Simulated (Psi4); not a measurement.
Excited-state calculation of BNH$_{2}$F

- system: BNH$_{2}$F, multiplicity 2, SMILES N[B]F
- method: TDA (RPBE)/pcseg-0, UKS (Psi4 1.11)

The geometry comes from this level: PBE0-D4/def2-TZVP.

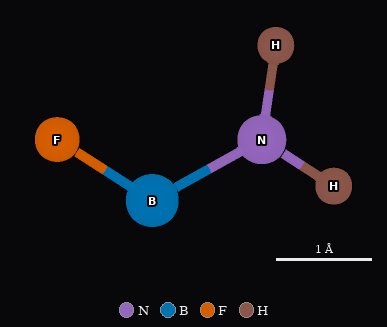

**Figure 1.** The structure (ball-and-stick view, seen at a tilt).

The input (bfh2n.dat)
```python
memory 1600 mb

molecule m {
  0 2
  N     -0.315200     0.284600    -0.298300
  B      0.256800    -0.904700     0.119300
  F      1.186500    -0.957100     1.060600
  H     -1.019600     0.322000    -1.012000
  H     -0.058500     1.181700     0.088900
  no_reorient
  no_com
}

set basis pcseg-0
set reference uks
set scf_type df
set save_jk true

from psi4.driver.procrouting.response.scf_response import tdscf_excitations
energy_value, wavefunction = energy('rpbe', return_wfn=True)
states = tdscf_excitations(wavefunction, states=8, tda=True)
```

Run on 1 thread of AMD EPYC (Zen 5), 64 GiB of memory available, shared host.

Command:
```bash
psi4 -n 1 bfh2n.dat bfh2n.out
```

Output
```
Psi4 1.11 release

   => Loading Basis Set <=

    Name: PCSEG-0
    Role: ORBITAL
    Keyword: BASIS

         ---------------------------------------------------------
                                   SCF
                              UKS Reference
                        1 Threads,   1525 MiB Core
         ---------------------------------------------------------

  ==> Geometry <==

    Molecular point group: c1
    Full point group: C1

    Geometry (in Angstrom), charge = 0, multiplicity = 2:

       Center              X                  Y                   Z               Mass
    ------------   -----------------  -----------------  -----------------  -----------------
         N           -0.315200000000     0.284600000000    -0.298300000000    14.003074004430
         B            0.256800000000    -0.904700000000     0.119300000000    11.009305360000
         F            1.186500000000    -0.957100000000     1.060600000000    18.998403162730
         H           -1.019600000000     0.322000000000    -1.012000000000     1.007825032230
         H           -0.058500000000     1.181700000000     0.088900000000     1.007825032230

  Running in c1 symmetry.

  Rotational constants: A =      3.08677  B =      0.21799  C =      0.20363 [cm^-1]
  Rotational constants: A =  92538.91556  B =   6535.32405  C =   6104.77497 [MHz]
  Nuclear repulsion =   58.822788592119622

  Charge       = 0
  Multiplicity = 2
  Electrons    = 23
  Nalpha       = 12
  Nbeta        = 11

  ==> Algorithm <==

  SCF Algorithm Type is DF.
  DIIS enabled.
  MOM disabled.
  Fractional occupation disabled.
  Guess Type is SAD.
  Energy threshold   = 1.00e-06
  Density threshold  = 1.00e-06
  Integral threshold = 1.00e-12

  ==> Primary Basis <==

  Basis Set: PCSEG-0
    Blend: PCSEG-0
    Number of shells: 19
    Number of basis functions: 31
    Number of Cartesian functions: 31
    Spherical Harmonics?: true
    Max angular momentum: 1

  ==> DFT Potential <==

   => LibXC <=

    Version 7.1.2

   => Composite Functional: RPBE <=

    RPBE GGA Exchange-Correlation Functional

    Deriv               =              1
    GGA                 =           TRUE
    Meta                =          FALSE

    Exchange Hybrid     =          FALSE
    MP2 Hybrid          =          FALSE

   => Exchange Functionals <=

    1.0000    XC_GGA_X_RPBE

   => Correlation Functionals <=

    1.0000     XC_GGA_C_PBE

   => LibXC Density Thresholds  <==

    XC_GGA_C_PBE:  1.00E-12
    XC_GGA_X_RPBE:  1.00E-15

   => Molecular Quadrature <=

    Radial Scheme          =       TREUTLER
    Pruning Scheme         =           NONE
    Nuclear Scheme         =       TREUTLER

    Blocking Scheme        =         OCTREE
    BS radius alpha        =              1
    Pruning alpha          =              1
    Radial Points          =             75
    Spherical Points       =            302
    Total Points           =         108804
    Total Blocks           =            871
    Max Points             =            256
    Max Functions          =             31
    Weights Tolerance      =       1.00E-15

   => Loading Basis Set <=

    Name: (PCSEG-0 AUX)
    Role: JKFIT
    Keyword: DF_BASIS_SCF

  ==> Integral Setup <==

  DFHelper Memory: AOs need 0.003 GiB; user supplied 1.034 GiB.
  SCF_SUBTYPE=INCORE selected. In-core MEM_DF algorithm will be used.
  Using in-core AOs.

  ==> MemDFJK: Density-Fitted J/K Matrices <==

    J tasked:                   Yes
    K tasked:                    No
    wK tasked:                   No
    Memory [MiB]:              1059
    Algorithm:                 Core
    Schwarz Cutoff:           1E-12
    Mask sparsity (%):       0.8325
    Fitting Condition:        1E-10

   => Auxiliary Basis Set <=

  Basis Set: (PCSEG-0 AUX)
    Blend: DEF2-UNIVERSAL-JKFIT
    Number of shells: 87
    Number of basis functions: 265
    Number of Cartesian functions: 315
    Spherical Harmonics?: true
    Max angular momentum: 4

  Cached 100.0% of DFT collocation blocks in 0.083 [GiB].

  Minimum eigenvalue in the overlap matrix is 2.7046707400E-02.
  Reciprocal condition number of the overlap matrix is 6.2758801599E-03.
    Using symmetric orthogonalization.

  ==> Pre-Iterations <==

  SCF Guess: Superposition of Atomic Densities via on-the-fly atomic UHF (no occupation information).

   -------------------------
    Irrep   Nso     Nmo
   -------------------------
     A         31      31
   -------------------------
    Total      31      31
   -------------------------

  ==> Iterations <==

                           Total Energy        Delta E     RMS |[F,P]|

   @DF-UKS iter SAD:  -179.79275607905166   -1.79793e+02   0.00000e+00
   @DF-UKS iter   1:  -179.95109444982481   -1.58338e-01   2.41577e-02 ADIIS/DIIS
   @DF-UKS iter   2:  -179.41604936067628    5.35045e-01   3.85946e-02 ADIIS/DIIS
   @DF-UKS iter   3:  -180.15171204565166   -7.35663e-01   5.76294e-03 ADIIS/DIIS
   @DF-UKS iter   4:  -180.16331302813697   -1.16010e-02   3.47108e-03 ADIIS/DIIS
   @DF-UKS iter   5:  -180.16639914914131   -3.08612e-03   9.01331e-04 ADIIS/DIIS
   @DF-UKS iter   6:  -180.16680468173911   -4.05533e-04   5.48966e-05 DIIS
   @DF-UKS iter   7:  -180.16680634663467   -1.66490e-06   8.77022e-06 DIIS
   @DF-UKS iter   8:  -180.16680639681420   -5.01795e-08   2.19742e-06 DIIS
   @DF-UKS iter   9:  -180.16680640014110   -3.32690e-09   2.97769e-07 DIIS
  Energy and wave function converged.

  ==> Post-Iterations <==

   Electrons on quadrature grid:
      Nalpha   =   11.9999998723 ; deviation = -1.277e-07
      Nbeta    =   10.9999995262 ; deviation = -4.738e-07
      Ntotal   =   22.9999993985 ; deviation = -6.015e-07

   @Spin Contamination Metric:   2.539143155E-03
   @S^2 Expected:                7.500000000E-01
   @S^2 Observed:                7.525391432E-01
   @S   Expected:                5.000000000E-01
   @S   Observed:                5.000000000E-01

    Orbital Energies [Eh]
    ---------------------

    Alpha Occupied:

       1A    -24.288103     2A    -14.021999     3A     -6.588191
       4A     -1.108373     5A     -0.809740     6A     -0.494825
       7A     -0.479969     8A     -0.438737     9A     -0.384437
      10A     -0.364308    11A     -0.259113    12A     -0.159555

    Alpha Virtual:

      13A      0.009529    14A      0.039408    15A      0.088582
      16A      0.144662    17A      0.234674    18A      0.334333
      19A      0.434513    20A      0.515452    21A      0.593493
      22A      0.671489    23A      0.764721    24A      0.964298
      25A      1.086030    26A      1.253118    27A      1.290526
      28A      1.548814    29A      1.763597    30A      1.838070
      31A      2.085578

    Beta Occupied:

       1A    -24.285960     2A    -14.021355     3A     -6.577879
       4A     -1.103688     5A     -0.807509     6A     -0.490629
       7A     -0.472015     8A     -0.430758     9A     -0.379585
      10A     -0.352703    11A     -0.257638

    Beta Virtual:

      12A     -0.071661    13A      0.039896    14A      0.046178
      15A      0.095823    16A      0.156470    17A      0.254954
      18A      0.381333    19A      0.454405    20A      0.545302
      21A      0.612834    22A      0.675391    23A      0.772864
      24A      0.965937    25A      1.085640    26A      1.258804
      27A      1.295913    28A      1.554166    29A      1.766343
      30A      1.846411    31A      2.093289

    Final Occupation by Irrep:
              A
    DOCC [    11 ]
    SOCC [     1 ]
    NA   [    12 ]
    NB   [    11 ]

  @DF-UKS Final Energy:  -180.16680640014110

   => Energetics <=

    Nuclear Repulsion Energy =             58.8227885921196219
    One-Electron Energy =                -363.4371191185000498
    Two-Electron Energy =                 146.5525317469775928
    DFT Exchange-Correlation Energy =     -22.1050076207382880
    Empirical Dispersion Energy =           0.0000000000000000
    VV10 Nonlocal Energy =                  0.0000000000000000
    Total Energy =                       -180.1668064001410983

  UHF NO Occupations:
  HONO-2 :   10  A 1.9997772
  HONO-1 :   11  A 1.9990433
  HONO-0 :   12  A 1.0000000
  LUNO+0 :   13  A 0.0009567
  LUNO+1 :   14  A 0.0002228
  LUNO+2 :   15  A 0.0000635
  LUNO+3 :   16  A 0.0000139

Computation Completed

Properties will be evaluated at   0.000000,   0.000000,   0.000000 [a0]

Properties computed using the SCF density matrix

 Multipole Moments:

 ------------------------------------------------------------------------------------
     Multipole            Electronic (a.u.)      Nuclear  (a.u.)        Total (a.u.)
 ------------------------------------------------------------------------------------

 L = 1.  Multiply by 2.5417464519 to convert [e a0] to [Debye]
 Dipole X            :        -16.8849418           16.3990433           -0.4858985
 Dipole Y            :         19.0726953          -18.2197944            0.8529009
 Dipole Z            :        -13.8518676           13.4750701           -0.3767975
 Magnitude           :                                                    1.0514341

 ------------------------------------------------------------------------------------

	total time  =          1 seconds =       0.02 minutes

******************************************************************************************
**********                               WARNING                                **********
**********       The names of excited state variables changed between 1.5       **********
**********     and 1.6. For a quick solution, remove the symmetry specifier     **********
**********   from the variable name. For full details, see 'Notes on Psivars'   **********
**********                        in the documentation.                         **********
******************************************************************************************

         ---------------------------------------------------------
                         TDSCF excitation energies
         ---------------------------------------------------------

  ==> Options <==

     Residual threshold  : 1.0000e-04
     Initial guess       : denominators
     Reference           : UHF
     Solver type         : TDA (Davidson)

  ==> Requested Excitations <==

      8 singlet states with A symmetry

  ==> Seeking the lowest 8 singlet states with A symmetry

                         Generalized Davidson Solver

  ==> Options <==

    Max number of iterations        = 60
    Eigenvector tolerance           = 1.0000e-04
    Max number of expansion vectors = 1600

  => Iterations <=
                           Max[D[value]]     Max[|R|]   # vectors
  DavidsonSolver iter   1:   3.05898e-01  5.44149e-02     32
  DavidsonSolver iter   2:   2.37462e-03  8.11577e-03     40
  DavidsonSolver iter   3:   5.81003e-05  8.32163e-04     48
  DavidsonSolver iter   4:   6.32825e-07  6.61861e-05     53      Converged

******************************************************************************************
**********                               WARNING                                **********
**********  Length-gauge rotatory strengths are **NOT** gauge-origin invariant  **********
******************************************************************************************

                                    Excitation Energy         Total Energy        Oscillator Strength             Rotatory Strength
     #   Sym: GS->ES (Trans)        au              eV              au          au (length)    au (velocity)    au (length)    au (velocity)
    ---- -------------------- --------------- --------------- --------------- --------------- --------------- --------------- ---------------
     1        A->A (1 A)       0.17029         4.63378        -179.99652       0.0261          0.0080          0.0000         -0.0000
     2        A->A (1 A)       0.18923         5.14916        -179.97758       0.0384          0.0192          0.0000          0.0000
     3        A->A (1 A)       0.20184         5.49239        -179.96496       0.0268          0.0158          0.0000          0.0000
     4        A->A (1 A)       0.24977         6.79659        -179.91704       0.0577          0.0183          0.0000         -0.0000
     5        A->A (1 A)       0.25509         6.94129        -179.91172       0.0104          0.0008         -0.0000          0.0000
     6        A->A (1 A)       0.28406         7.72958        -179.88275       0.0148          0.0067          0.0001          0.0000
     7        A->A (1 A)       0.29065         7.90911        -179.87615       0.0005          0.0008          0.0000          0.0000
     8        A->A (1 A)       0.30509         8.30194        -179.86172       0.0169          0.0012          0.0000         -0.0000

Contributing excitations
Only contributions with abs(coeff) > 1.00e-01 will be printed:

Excited State    1 (1 A):   0.17029 au   267.57 nm f = 0.0261
Alpha orbitals:
  Sums of squares: Xssq =  7.144690e-01
     12a (a) ->  13a (a)    0.844838 (71.375%)
Beta orbitals:
  Sums of squares: Xssq =  2.855310e-01
     11a (b) ->  12a (b)    0.526645 (27.735%)

Excited State    2 (1 A):   0.18923 au   240.79 nm f = 0.0384
Alpha orbitals:
  Sums of squares: Xssq =  2.777262e-01
     12a (a) ->  13a (a)   -0.524367 (27.496%)
Beta orbitals:
  Sums of squares: Xssq =  7.222738e-01
     11a (b) ->  12a (b)    0.848649 (72.021%)

Excited State    3 (1 A):   0.20184 au   225.74 nm f = 0.0268
Alpha orbitals:
  Sums of squares: Xssq =  9.955791e-01
     12a (a) ->  14a (a)    0.993896 (98.783%)
Beta orbitals:
  Sums of squares: Xssq =  4.420859e-03

Excited State    4 (1 A):   0.24977 au   182.42 nm f = 0.0577
Alpha orbitals:
  Sums of squares: Xssq =  9.957546e-01
     11a (a) ->  13a (a)    0.162991 ( 2.657%)
     12a (a) ->  15a (a)    0.983638 (96.754%)
Beta orbitals:
  Sums of squares: Xssq =  4.245354e-03

Excited State    5 (1 A):   0.25509 au   178.62 nm f = 0.0104
Alpha orbitals:
  Sums of squares: Xssq =  6.034893e-01
     11a (a) ->  13a (a)    0.758652 (57.555%)
     12a (a) ->  15a (a)   -0.151941 ( 2.309%)
Beta orbitals:
  Sums of squares: Xssq =  3.965107e-01
     11a (b) ->  13a (b)   -0.624308 (38.976%)

Excited State    6 (1 A):   0.28406 au   160.40 nm f = 0.0148
Alpha orbitals:
  Sums of squares: Xssq =  9.319062e-02
      9a (a) ->  13a (a)    0.110522 ( 1.222%)
     12a (a) ->  16a (a)    0.271063 ( 7.347%)
Beta orbitals:
  Sums of squares: Xssq =  9.068094e-01
     10a (b) ->  12a (b)   -0.948921 (90.045%)

Excited State    7 (1 A):   0.29065 au   156.76 nm f = 0.0005
Alpha orbitals:
  Sums of squares: Xssq =  6.114492e-01
     11a (a) ->  14a (a)    0.781539 (61.080%)
Beta orbitals:
  Sums of squares: Xssq =  3.885508e-01
     11a (b) ->  14a (b)   -0.622084 (38.699%)

Excited State    8 (1 A):   0.30509 au   149.34 nm f = 0.0169
Alpha orbitals:
  Sums of squares: Xssq =  2.663066e-02
     11a (a) ->  14a (a)    0.100151 ( 1.003%)
Beta orbitals:
  Sums of squares: Xssq =  9.733693e-01
      9a (b) ->  12a (b)   -0.972395 (94.555%)
     11a (b) ->  14a (b)    0.161527 ( 2.609%)

******************************************************************************************
**********                               WARNING                                **********
**********       The names of excited state variables changed between 1.5       **********
**********     and 1.6. For a quick solution, remove the symmetry specifier     **********
**********   from the variable name. For full details, see 'Notes on Psivars'   **********
**********                        in the documentation.                         **********
******************************************************************************************

    Psi4 run time: 0:00:05.70
```

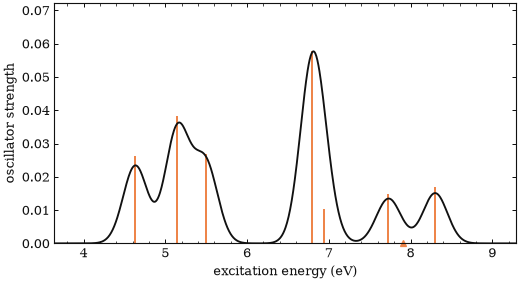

**Figure 2.** Computed excitations as sticks (degenerate states added up, dark ones marked on the axis), with a Gaussian envelope of 0.35 eV full width at half maximum, scaled to the tallest. Of the 8 states the lowest lies at 4.63 eV (f = 0.026); the strongest line is at 6.80 eV, or 182 nm (f = 0.058).

Results in brief

| quantity | value |
| --- | --- |
| outcome | converged |
| total energy | −180.166806 hartree |
| basis functions | 31 |
| ⟨S²⟩ | 0.753 |
| dipole moment | 2.67 D |
| lowest excitation | 4.63 eV |
| wall time | 6.6 s |
| peak memory | 0.29 GiB |
